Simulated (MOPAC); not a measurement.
# CH7GeSi (SMILES [CH3][GeH][SiH3]) at PM7

What is the adiabatic ionisation energy of CH7GeSi at PM7? 

Program for the calculation: MOPAC 23.2.5.

6 further runs of the same task are left out: 1 that didn't finish, 5 set aside as unsound or not needed.

## Step 1: The molecule

CH7GeSi: 10 atoms, total charge 0, spin state doublet. SMILES: `[CH3][GeH][SiH3]`. All atoms were displaced at random from a relaxed shape. The run starts from this shape.

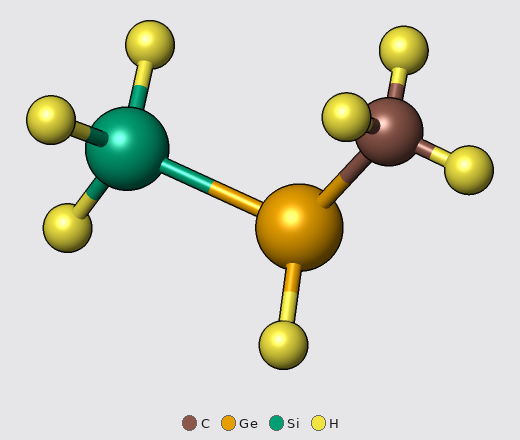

Viewed from a chosen angle; carbon brown, germanium amber, silicon teal, hydrogen yellow.

## Step 2: A structure relaxation at PM7

Contents of mol.mop:

```
PM7 PRECISE UHF DISP CYCLES=300 GNORM=0.05 GRADIENTS AUX(PRECISION=6) THREADS=1


C -1.016007 1 1.294680 1 -0.765860 1
Ge -0.252979 1 -0.508078 1 -0.827801 1
Si 0.884377 1 -1.163507 1 1.151486 1
H -1.593960 1 1.483387 1 -1.664114 1
H -0.234696 1 2.038277 1 -0.678453 1
H -1.690138 1 1.395933 1 0.101721 1
H 0.651479 1 -0.661789 1 -2.107205 1
H 1.396854 1 -2.561566 1 0.997829 1
H -0.068889 1 -1.127464 1 2.278618 1
H 2.044228 1 -0.270670 1 1.505117 1
```

Started as:

```
$ mopac mol.mop
```

mol.out:

```text
MOPAC v23.2.5
PM7 CALCULATION RESULTS
[...]
 *  GNORM      - EXIT WHEN GRADIENT NORM DROPS BELOW 0.050
[...]
           Empirical Formula: C H7 Ge Si  =    10 atoms
      MOLECULAR POINT GROUP   :   C1
[...]
 CYCLE:     1 TIME:   0.004 TIME LEFT:  2.00D  GRAD.:    71.879 HEAT:  25.00528
[...]
 CYCLE:    88 TIME:   0.004 TIME LEFT:  2.00D  GRAD.:     0.031 HEAT:  14.75254
[...]
     SCF FIELD WAS ACHIEVED
[...]
                              SUM =         14.75254 KCAL/MOL = FINAL HEAT OF FORMATION
          TOTAL ENERGY            =       -405.91685 EV
          ELECTRONIC ENERGY       =      -1185.77916 EV
          CORE-CORE REPULSION     =        779.86231 EV
          COSMO AREA              =        132.02 SQUARE ANGSTROMS
          COSMO VOLUME            =        126.02 CUBIC ANGSTROMS
          GRADIENT NORM           =          0.03055          =       0.00966 PER ATOM
          IONIZATION POTENTIAL    =          8.644003 EV
          ALPHA SOMO LUMO (EV)    =         -8.644 -0.392
          BETA  SOMO LUMO (EV)    =        -10.253 -2.090
          NO. OF ALPHA ELECTRONS  =         10
          NO. OF BETA  ELECTRONS  =          9
          MOLECULAR WEIGHT        =        119.7418         POINT GROUP:  C1
[...]
                             CARTESIAN COORDINATES
   1    C       -1.058763911     1.228483169    -0.775618411
   2   Ge       -0.111365932    -0.379580464    -0.801056096
   3   Si        0.873017003    -1.179099921     1.144405970
   4    H       -1.440457298     1.470756358    -1.770423573
   5    H       -0.422629004     2.056591622    -0.447457952
   6    H       -1.911483969     1.172763543    -0.091537166
   7    H        0.026888516    -1.141057777    -2.061834052
   8    H        1.241707789    -2.573988341     0.958361104
   9    H       -0.051567636    -1.069107281     2.261557991
  10    H        2.068184409    -0.399518995     1.428936100
           Empirical Formula: C H7 Ge Si  =    10 atoms
[...]
              NET ATOMIC CHARGES AND DIPOLE CONTRIBUTIONS
  ATOM NO.   TYPE          CHARGE      No. of ELECS.   s-Pop       p-Pop       d-Pop
    1          C          -0.628584        4.6286     1.03504     3.59355
    2         Ge          -0.122834        4.1228     1.05277     3.07006
    3         Si          -0.019811        4.0198     0.90479     3.01198     0.10304
    4          H           0.182712        0.8173     0.81729
    5          H           0.185841        0.8142     0.81416
    6          H           0.185911        0.8141     0.81409
    7          H           0.100692        0.8993     0.89931
    8          H           0.036916        0.9631     0.96308
    9          H           0.039126        0.9609     0.96087
   10          H           0.040030        0.9600     0.95997
 DIPOLE           X         Y         Z       TOTAL
 POINT-CHG.     0.452    -0.485     0.543     0.857
 HYBRID        -0.483     0.557    -0.529     0.908
 SUM           -0.030     0.072     0.014     0.080
[...]
 * JOB ENDED NORMALLY *
[...]
```

It took 0.2 s on 1 thread of Intel Xeon 6975P-C (Granite Rapids), shared host.

Steps, from the record of the run:

```tsv
step	energy from the first frame kept (eV)	largest force (eV/Å)
0	0.0000	2.0360
4	-0.2881	0.7221
8	-0.3702	0.4634
12	-0.4171	0.1915
16	-0.4356	0.1667
20	-0.4425	0.0286
24	-0.4430	0.0073
28	-0.4431	0.0064
32	-0.4431	0.0087
36	-0.4432	0.0065
40	-0.4432	0.0068
44	-0.4434	0.0221
48	-0.4438	0.0172
52	-0.4436	0.1242
56	-0.4444	0.0171
60	-0.4445	0.0078
64	-0.4446	0.0018
68	-0.4445	0.0169
72	-0.4446	0.0033
76	-0.4446	0.0067
80	-0.4446	0.0057
84	-0.4446	0.0041
87	-0.4446	0.0007
```

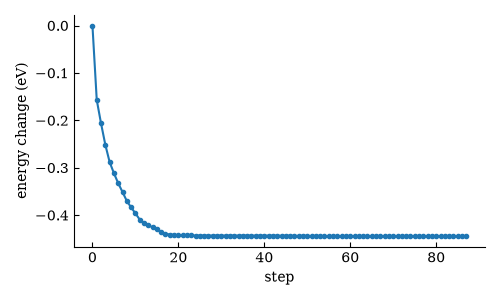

Energy along the run.

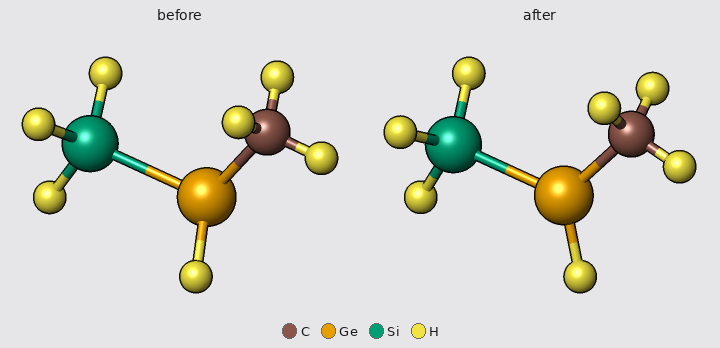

Before and after, at one scale.

After the run. Bond lengths: C1–Ge2 1.867 Å, Ge2–Si3 2.322 Å, C1–H4 1.093 Å, C1–H5 1.095 Å, C1–H6 1.095 Å, Ge2–H7 1.479 Å, Si3–H8 1.455 Å, Si3–H9 1.454 Å, Si3–H10 1.455 Å. Some angles: C1–Ge2–Si3 120.0°, C1–Ge2–H7 120.2°, Si3–Ge2–H7 119.8°, Ge2–C1–H4 110.8°, Ge2–C1–H5 111.2°, Ge2–C1–H6 111.1°, Ge2–Si3–H8 109.3°, Ge2–Si3–H9 110.4°, Ge2–Si3–H10 109.1°, H4–C1–H5 108.0°.

## Step 3: The singlet cation: a geometry optimisation at PM7

Contents of run.mop:

```
PM7 CYCLES=300 GNORM=0.05 CHARGE=1 DISP SINGLET AUX(PRECISION=6) T=10M THREADS=1
PM7 optimise

C -1.058764 1 1.228483 1 -0.775618 1
Ge -0.111366 1 -0.379580 1 -0.801056 1
Si 0.873017 1 -1.179100 1 1.144406 1
H -1.440457 1 1.470756 1 -1.770424 1
H -0.422629 1 2.056592 1 -0.447458 1
H -1.911484 1 1.172764 1 -0.091537 1
H 0.026889 1 -1.141058 1 -2.061834 1
H 1.241708 1 -2.573988 1 0.958361 1
H -0.051568 1 -1.069107 1 2.261558 1
H 2.068184 1 -0.399519 1 1.428936 1
```

Started as:

```
$ mopac run.mop
```

run.out (excerpt; [...] marks lines left out):

```text
MOPAC v23.2.5
PM7 CALCULATION RESULTS
[...]
 *  GNORM      - EXIT WHEN GRADIENT NORM DROPS BELOW 0.050
[...]
           Empirical Formula: C H7 Ge Si  =    10 atoms
      MOLECULAR POINT GROUP   :   C1
[...]
 CYCLE:     1 TIME:   0.004 TIME LEFT: 10.00M  GRAD.:    32.081 HEAT:  202.5063
[...]
 CYCLE:    72 TIME:   0.000 TIME LEFT: 10.00M  GRAD.:     0.044 HEAT:  201.0677
[...]
     SCF FIELD WAS ACHIEVED
[...]
                              SUM =        201.06774 KCAL/MOL = FINAL HEAT OF FORMATION
          TOTAL ENERGY            =       -397.83766 EV
          ELECTRONIC ENERGY       =      -1172.47172 EV
          CORE-CORE REPULSION     =        774.63407 EV
          COSMO AREA              =        133.39 SQUARE ANGSTROMS
          COSMO VOLUME            =        127.10 CUBIC ANGSTROMS
          GRADIENT NORM           =          0.04399          =       0.01391 PER ATOM
          IONIZATION POTENTIAL    =         14.775696 EV
          HOMO LUMO ENERGIES (EV) =        -14.776 -7.491
          NO. OF FILLED LEVELS    =          9
          MOLECULAR WEIGHT        =        119.7418         POINT GROUP:  C1
[...]
                             CARTESIAN COORDINATES
   1    C       -1.157959654     1.168898350    -0.784365166
   2   Ge       -0.040326883    -0.329749026    -0.804313255
[...]
              NET ATOMIC CHARGES AND DIPOLE CONTRIBUTIONS
  ATOM NO.   TYPE          CHARGE      No. of ELECS.   s-Pop       p-Pop       d-Pop
    1          C          -0.637817        4.6378     1.04772     3.59010
    2         Ge           0.560967        3.4390     1.30534     2.13370
    3         Si           0.089151        3.9108     0.92776     2.88456     0.09853
    4          H           0.211698        0.7883     0.78830
    5          H           0.217696        0.7823     0.78230
    6          H           0.215973        0.7840     0.78403
    7          H           0.144364        0.8556     0.85564
    8          H           0.066740        0.9333     0.93326
    9          H           0.066766        0.9332     0.93323
   10          H           0.064463        0.9355     0.93554
 DIPOLE           X         Y         Z       TOTAL
 POINT-CHG.     0.397    -0.471    -0.278     0.675
 HYBRID        -0.575     0.627    -0.648     1.069
 SUM           -0.178     0.156    -0.927     0.956
[...]
 * JOB ENDED NORMALLY *
[...]
```

It took 0.12 s on 1 thread of Intel Xeon 6975P-C (Granite Rapids), shared host.

Step by step:

```tsv
step	energy from the first frame kept (eV)	largest force (eV/Å)
0	0.0000	0.8744
3	-0.0478	0.3214
6	-0.0553	0.1160
9	-0.0571	0.0500
12	-0.0578	0.0176
15	-0.0579	0.0084
18	-0.0580	0.0122
21	-0.0581	0.0177
24	-0.0582	0.0087
27	-0.0582	0.0069
30	-0.0583	0.0229
33	-0.0588	0.0431
36	-0.0593	0.0495
39	-0.0600	0.0456
42	-0.0605	0.0180
45	-0.0612	0.0214
48	-0.0616	0.0365
51	-0.0620	0.0362
54	-0.0622	0.0343
57	-0.0623	0.0071
60	-0.0623	0.0063
63	-0.0621	0.0323
66	-0.0624	0.0067
69	-0.0624	0.0026
71	-0.0624	0.0009
```

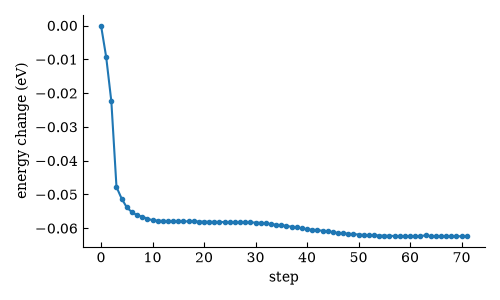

Energy along the run.

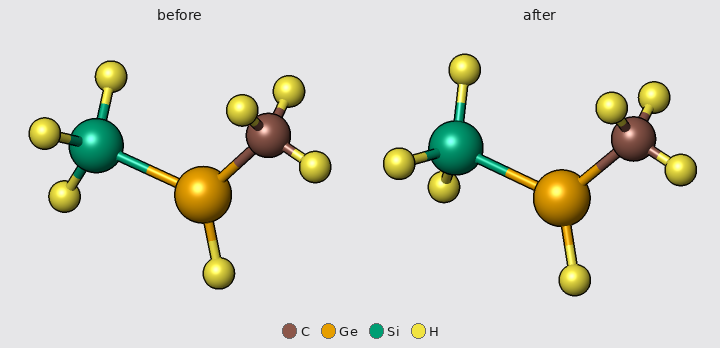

Before and after, at one scale.

After the run. Bond lengths: C1–Ge2 1.870 Å, Ge2–Si3 2.361 Å, C1–H4 1.099 Å, C1–H5 1.105 Å, C1–H6 1.103 Å, Ge2–H7 1.523 Å, Si3–H8 1.457 Å, Si3–H9 1.455 Å, Si3–H10 1.458 Å. Some angles: C1–Ge2–Si3 121.4°, C1–Ge2–H7 116.0°, Si3–Ge2–H7 122.5°, Ge2–C1–H4 112.9°, Ge2–C1–H5 111.3°, Ge2–C1–H6 112.2°, Ge2–Si3–H8 106.7°, Ge2–Si3–H9 110.7°, Ge2–Si3–H10 103.3°, H4–C1–H5 107.1°.

## Step 4: Results

At PM7:

| quantity | value |
| --- | --- |
| run 1, PM7: total energy at the end | -14.91717 Eh |
| run 1, PM7: dipole moment | 0.08 D |
| run 1, PM7: HOMO energy (over α and β) | -8.64 eV |
| run 1, PM7: LUMO energy (over α and β) | -2.09 eV |
| run 1, PM7: dispersion energy | -0.93 kJ/mol |
| run 1, PM7: heat of formation | 14.8 kcal/mol |
| run 1, PM7: ⟨S²⟩ | 0.761 |
| singlet cation: total energy at the end | -14.62026 Eh |
| singlet cation: HOMO energy | -14.78 eV |
| singlet cation: LUMO energy | -7.49 eV |
| singlet cation: HOMO–LUMO gap | 7.29 eV |
| singlet cation: dispersion energy | -0.91 kJ/mol |
| singlet cation: heat of formation | 201.1 kcal/mol |
| adiabatic ionisation energy (to the singlet cation, no zero-point term) | 8.079 eV |

The adiabatic ionisation energy (to the singlet cation, no zero-point term) is 8.08 eV (186 kcal/mol). The optimisation (run 1, PM7) took 87 steps and changed the energy by -0.445 eV. The optimisation (singlet cation) took 71 steps and changed the energy by -0.062 eV.
